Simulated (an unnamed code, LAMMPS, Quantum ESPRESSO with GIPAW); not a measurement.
# Separating shift and quadrupolar coupling in 17O MQMAS of a model amorphous hydroxylated silica

The model is an amorphous hydroxylated silica of 45 atoms, Si14H2O29, relaxed by DFT; shifts by GIPAW (PBE, against liquid water), field gradients by PAW. The triple-quantum MAS spectrum is simulated at 14.1 T (81.4 MHz, spin 5/2), sheared, with both axes in ppm so that δ_F1 = δ_iso − (10/17) δ_QIS and the centre of gravity δ_F2 = δ_iso + δ_QIS.

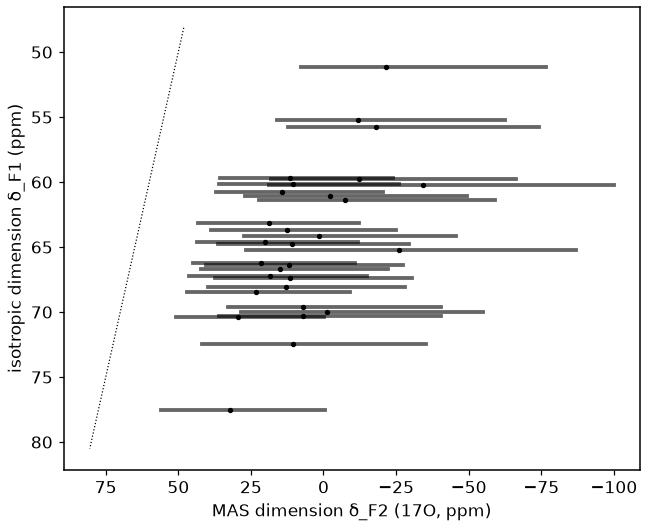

Each bar is the ridge of one atom, or of like atoms, drawn over its width; the dot is its centre of gravity, and the dotted line is δ_F1 = δ_F2.

```csv
ridge,atoms,δ_F1 (ppm),δ_F2 (ppm)
1,1,77.51,32.14
2,1,72.48,10.34
3,1,70.42,29.39
4,1,70.31,7.05
5,1,70.00,-1.18
6,1,69.63,6.92
7,1,68.47,23.40
8,1,68.05,12.98
9,1,67.38,11.52
10,1,67.25,18.27
11,1,66.67,15.03
12,1,66.35,12.01
13,1,66.21,21.41
14,1,65.20,-25.91
15,1,64.73,10.82
16,1,64.63,20.23
17,1,64.11,1.48
18,1,63.72,12.52
19,1,63.15,18.77
20,1,61.39,-7.57
21,1,61.07,-2.16
22,1,60.73,14.28
23,1,60.24,-34.42
24,1,60.15,10.35
25,1,59.74,-12.32
26,1,59.66,11.53
27,1,55.79,-18.23
28,1,55.25,-11.90
29,1,51.13,-21.67
```

Q: What are the isotropic shift and the quadrupolar product behind each ridge?

δ_iso = (17 δ_F1 + 10 δ_F2) / 27 and δ_QIS = (17/27)(δ_F2 − δ_F1) = −6000 (P_Q/ν0)² ppm, with P_Q = |C_Q| (1 + η²/3)^½.

| ridge | δ_iso (ppm) | P_Q (MHz) | surroundings in the model | mean bond (Å) | bridge angle (°) |
| --- | --- | --- | --- | --- | --- |
| 1 | 60.7 | 5.62 | bridging Si-O-Si | 1.642 | 129 |
| 2 | 49.5 | 6.57 | bridging Si-O-Si | 1.654 | 146 |
| 3 | 55.2 | 5.34 | bridging Si-O-Si | 1.635 | 123 |
| 4 | 46.9 | 6.63 | bridging Si-O-Si | 1.621 | 148 |
| 5 | 43.6 | 7.04 | bridging Si-O-Si | 1.616 | 176 |
| 6 | 46.4 | 6.60 | bridging Si-O-Si | 1.616 | 167 |
| 7 | 51.8 | 5.60 | bridging Si-O-Si | 1.640 | 127 |
| 8 | 47.7 | 6.19 | bridging Si-O-Si | 1.625 | 145 |
| 9 | 46.7 | 6.23 | bridging Si-O-Si | 1.631 | 139 |
| 10 | 49.1 | 5.84 | bridging Si-O-Si | 1.626 | 125 |
| 11 | 47.5 | 5.99 | bridging Si-O-Si | 1.637 | 142 |
| 12 | 46.2 | 6.15 | bridging Si-O-Si | 1.633 | 128 |
| 13 | 49.6 | 5.58 | bridging Si-O-Si | 1.640 | 125 |
| 14 | 31.5 | 7.96 | Si-OH | 1.620 | - |
| 15 | 44.8 | 6.12 | bridging Si-O-Si | 1.619 | 143 |
| 16 | 48.2 | 5.56 | bridging Si-O-Si | 1.629 | 129 |
| 17 | 40.9 | 6.60 | bridging Si-O-Si | 1.631 | 154 |
| 18 | 44.8 | 5.97 | bridging Si-O-Si | 1.639 | 130 |
| 19 | 46.7 | 5.56 | bridging Si-O-Si | 1.631 | 125 |
| 20 | 35.8 | 6.93 | bridging Si-O-Si | 1.622 | 169 |
| 21 | 37.7 | 6.63 | bridging Si-O-Si | 1.639 | 143 |
| 22 | 43.5 | 5.68 | bridging Si-O-Si | 1.611 | 143 |
| 23 | 25.2 | 8.11 | Si-OH | 1.618 | - |
| 24 | 41.7 | 5.89 | bridging Si-O-Si | 1.620 | 138 |
| 25 | 33.0 | 7.08 | bridging Si-O-Si | 1.625 | 174 |
| 26 | 41.8 | 5.79 | bridging Si-O-Si | 1.622 | 140 |
| 27 | 28.4 | 7.18 | bridging Si-O-Si | 1.632 | 165 |
| 28 | 30.4 | 6.83 | bridging Si-O-Si | 1.619 | 161 |
| 29 | 24.2 | 7.12 | bridging Si-O-Si | 1.622 | 173 |

The last columns come from the model and can't be read from the spectrum alone. Sites with P_Q over about 8 MHz are hard to excite and would be weak in a measured spectrum. By surroundings the 17O shifts are bridging Si-O-Si: 24.2 to 60.7; Si-OH: 25.2 to 31.5 ppm. The shares of structural units belong to this one small cell, cooled at 100 K/ps, and are not those of a real glass. The protons were placed by hand on the quenched network, which was not melted with them. In tests on four oxide crystals this set-up gave field gradients 4 to 9 % above those of a second PAW code at oxygen, and 6 % below at Al in corundum. The response used a single k-point, (¼, ¼, ¼). In tests on three oxide cells of about 25 atoms that left errors of 1 to 3.5 ppm on Si and Al, under 1 ppm on B, Li and H and 5 to 12 ppm on O (r.m.s., against a shifted 2×2×2 mesh); other nuclei were not tested. Spans missed by up to 10 ppm on Si and Al and by tens of ppm on O, so none are given for anions. The reference line of 17O has a scatter of 5.0 ppm.

Wall times in the study that this comes from, which may hold more runs than are used here (PBE, Si14H2O29, 45 atoms), on shared hosts:

| program | run | k-mesh | cutoff | hardware | wall time |
| --- | --- | --- | --- | --- | --- |
| unnamed code | SCF and fields at the nuclei | 2×2×2 | 420 eV | 4 threads of Arm Neoverse V1 | 30 s |

Each time is that of one step. Some steps read the files of earlier runs, which need not all be listed here.

[Logs are printed without paths, hosts, clocks, repeated set-up lines and the standing remarks that a program may print on its own settings, such as how far it seeks lower states.]

[Hosts, paths, dates, database ids (printed as entryN), source tags and the programs' standing remarks are cut or masked in the printed files.]

[Where a shifted k mesh is named, it is that of the shielding runs; field gradients and relaxations by the unnamed code can have run on the unshifted mesh.]

[This study's Quantum ESPRESSO runs used a patched development version (8.0dev).]
